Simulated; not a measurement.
# Atomic calculation for Lv⁻

- system: the Lv⁻ ion in the configuration [Rn] 5f14 6d10 7s2 7p5 (high spin). It sits in a hard spherical wall of radius 3.5 bohr.
- method: scalar-relativistic Kohn-Sham, LDA (Slater exchange, Perdew-Wang correlation), spin-polarised, spherical densities, finite nucleus (the in-house radial solver)

### The input
```
Z 116
configuration [Rn] 5f14 6d10 7s2 7p5 6f0 7d0
relativity scalar-relativistic
functional lda,pw
spin polarised
nucleus finite rms 6.1226 fm
wall 3.5 bohr
c 137.035999084
```

Energies in input and log are in hartree, lengths in bohr (the nuclear radius in fm).

Hardware: 1 CPU thread, shared host.

### Log
```
1s      1   1.0000       -7784.05330386
2s      1   1.0000       -1613.43690682
2p      1   3.0000       -1179.03766887
3s      1   1.0000        -435.82583435
3p      1   3.0000        -320.55783494
3d      1   5.0000        -255.75218645
4s      1   1.0000        -126.35136623
4p      1   3.0000         -89.11785629
4d      1   5.0000         -64.52365713
4f      1   7.0000         -42.37493838
5s      1   1.0000         -33.54342515
5p      1   3.0000         -20.99328047
5d      1   5.0000         -11.90038484
5f      1   7.0000          -3.68201875
6s      1   1.0000          -6.10454732
6p      1   3.0000          -2.56782223
6d      1   5.0000          -0.11252803
7s      1   1.0000           0.02139524
7p      1   3.0000           0.79293647
6f      1   0.0000           1.45653099
7d      1   0.0000           1.69809244
1s      2   1.0000       -7784.05245257
2s      2   1.0000       -1613.43642737
2p      2   3.0000       -1179.03706268
3s      2   1.0000        -435.82533277
3p      2   3.0000        -320.55732784
3d      2   5.0000        -255.75172176
4s      2   1.0000        -126.35072452
4p      2   3.0000         -89.11717917
4d      2   5.0000         -64.52295900
4f      2   7.0000         -42.37427358
5s      2   1.0000         -33.54227681
5p      2   3.0000         -20.99208779
5d      2   5.0000         -11.89893555
5f      2   7.0000          -3.68014027
6s      2   1.0000          -6.10165115
6p      2   3.0000          -2.56447529
6d      2   5.0000          -0.10462036
7s      2   1.0000           0.03789534
7p      2   2.0000           0.81382105
6f      2   0.0000           1.47517865
7d      2   0.0000           1.71686773
Etot -51618.29678120233
Ekin 70652.52560945261
Encl -139778.01475235514
Eh 18215.303396606967
Exc -708.1110349067588
err 3.499867671263685e-09
it 14
```

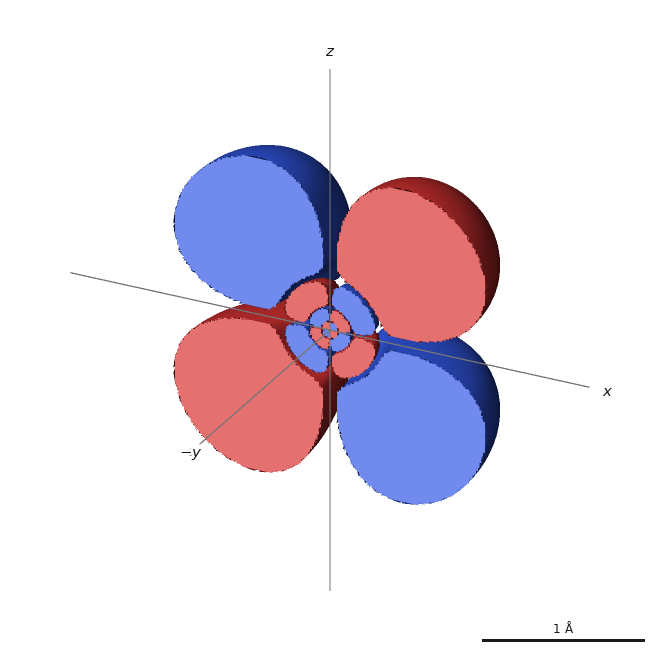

The 6d(xz) orbital of up spin. The surface of constant |ψ| that holds about 90 % of the electron is drawn, red where ψ is positive and blue where it is negative, with the half in front of the xz plane cut away and the cut face painted. The radial function comes from the spherical calculation and is multiplied by a real spherical harmonic; the overall sign is chosen so that the largest lobe of P(r) is positive; at the scalar-relativistic level it is the large component. It has the nodal planes xy and yz and 3 radial nodes, at r = 0.113, 0.285 and 0.658 bohr. The outermost maximum of P² lies at 1.23 bohr, ⟨r⟩ = 1.42 bohr, 90 % of the charge lies within 2.10 bohr, and the eigenvalue is −3.06 eV, with 5 electrons in the shell for this spin.

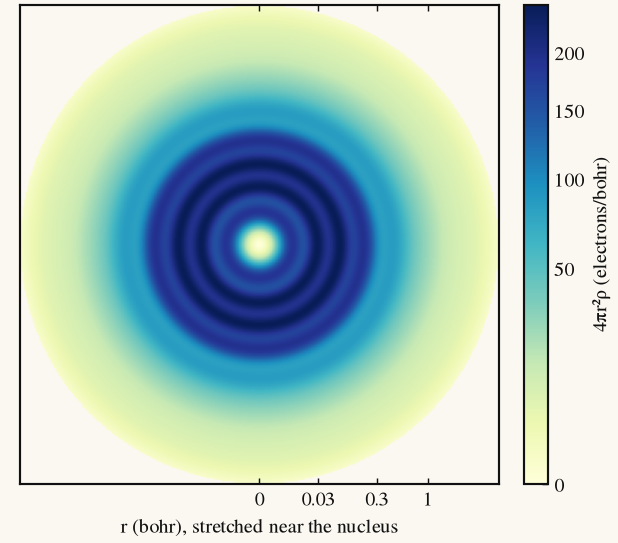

The radial density 4πr²ρ as a disc about the nucleus, with the radius drawn as r to the power 0.3. There are 5 maxima, at r = 0.00465, 0.0290, 0.0862, 0.201 and 0.459 bohr, parted by minima at 0.0114, 0.0521, 0.146 and 0.379 bohr, inside which lie 1.8, 10.4, 30.2 and 62.8 electrons. The outermost maximum rises little above the minimum before it. The configuration has 7 principal shells, so not every shell has a maximum of its own.

### Key numbers

- outcome: converged
- total energy: −51618.2968 hartree
- kinetic energy: 70652.5256 hartree
- electron–nucleus energy: −139778.0148 hartree
- Hartree energy: 18215.3034 hartree
- exchange–correlation energy: −708.111035 hartree
- radius at density 0.001 e/bohr³: 3.36 bohr
- pressure on the wall: 657 GPa
- SCF iterations: 14

Run time: the run behind this took 0.34 s of wall time on one thread (processor not recorded).
